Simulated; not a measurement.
# Stretching a chain: linear Cu chain

Runs of a linear Cu chain, by PBEsol; each point is a run of its own.

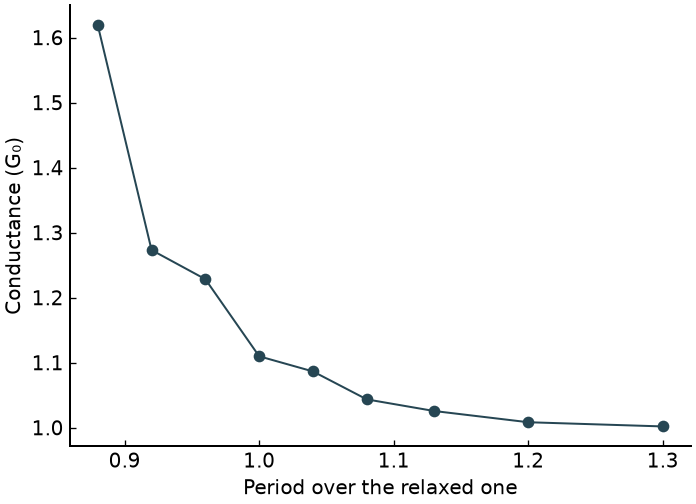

At the relaxed period the conductance is 1.11 G₀; squeezed to 0.88 of it the chain has 1.62 and drawn out to 1.30 it has 1.00. Single conductances are uncertain: the largest of the program's own error estimates, for resonances and band edges, reaches 42 %, and others add to it. The atoms stay evenly spaced along the axis here, where a real chain might bend, pair up or break. The values count the open channels of a perfect chain, without contacts. Thermal smearing keeps some of them from being whole numbers.

| Period over the relaxed one | Conductance (G₀) |
| --- | --- |
| 0.88 | 1.6 |
| 0.92 | 1.3 |
| 0.96 | 1.2 |
| 1 | 1.1 |
| 1.04 | 1.1 |
| 1.08 | 1.0 |
| 1.13 | 1.0 |
| 1.2 | 1.0 |
| 1.3 | 1.0 |

Values given without a source come from calculations.

Wall times in the study that this comes from, which may hold more runs than are used here (SCF and transmission, PBEsol, spin-polarised, Cu, 1 atom, cutoff 420 eV):

| k-mesh | hardware | wall time |
| --- | --- | --- |
| 1×1×41 | 4 threads of Intel Xeon Platinum 8488C (Sapphire Rapids), overloaded host | 55 s |
| 1×1×39 | 4 threads of Intel Xeon Platinum 8488C (Sapphire Rapids), overloaded host | 56 s |
| 1×1×37 | 4 threads of Intel Xeon Platinum 8488C (Sapphire Rapids), overloaded host | 57 s |
| 1×1×36 | 4 threads of Intel Xeon Platinum 8488C (Sapphire Rapids), shared host | 51 s |
| 1×1×35 | 4 threads of Intel Xeon Platinum 8488C (Sapphire Rapids), shared host | 49 s |
| 1×1×33 | 4 threads of Intel Xeon Platinum 8488C (Sapphire Rapids), shared host | 55 s |
| 1×1×32 | 4 threads of Intel Xeon Platinum 8488C (Sapphire Rapids), shared host | 60 s |
| 1×1×30 | 4 threads of Intel Xeon Platinum 8488C (Sapphire Rapids), shared host | 52 s |
| 1×1×28 | 4 threads of Intel Xeon Platinum 8488C (Sapphire Rapids), overloaded host | 41 s |
